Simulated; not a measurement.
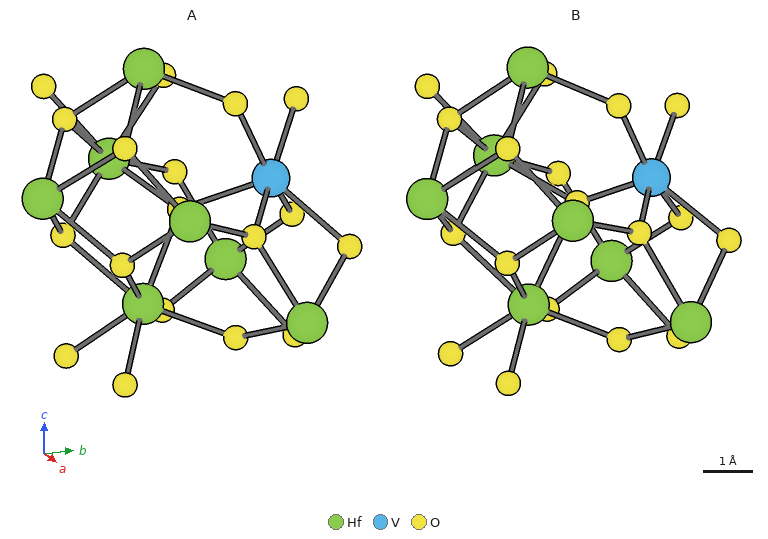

Two geometries of a defect cell of composition Hf31VO64, drawn at one scale. One is the start of a relaxation, the other its converged end. The picture is a ball-and-stick view of the atoms within 4.2 Å of the atom that moves most (axes of the cell of the calculation (origin shifted)), seen slightly off an axis.

Computed with DFT, PBEsol, PAW, plane waves. (plane-wave cutoff 420 eV; k-point mesh 1 × 1 × 1; mesh shifted by (0.25, 0.25, 0.25); collinear spin; atoms relaxed in a fixed cell; force threshold 0.03 eV/Å; at most 80 steps)

> Which one is relaxed?

Structure B is the relaxed one. After 9 geometry steps the energy has fallen by 1.823 eV per cell of the calculation. The largest force component goes from 1.9 to 0.015 eV/Å. The atom that moves furthest is an O atom (0.31 Å roughly along [0 2 1]). By element the largest moves are O 0.31 Å, V 0.22 Å, Hf 0.10 Å. The cell doesn't change. Some distances before and after: O–V 2.244 → 2.695 Å, O–V 2.051 → 1.758 Å, Hf–O 2.122 → 2.356 Å, O–V 2.111 → 1.921 Å. Among the angles between lasting bonds that change: Hf–O–V 126.6° → 136.1°, Hf–O–Hf 106.4° → 97.3°.

Timing: the PBEsol relaxation behind this (96 atoms in its input) took 16 s on one NVIDIA GB200 GPU, with 8 threads of Arm Neoverse V2. Command: `dft run in.yaml --threads 8 --pin off --max-ram 118750MiB --runs-dir r --events-out ev --progress --plain --backend cuda --devices 0, --max-vram 170GiB`. The host was shared, so the time is rough. The program was a development build.
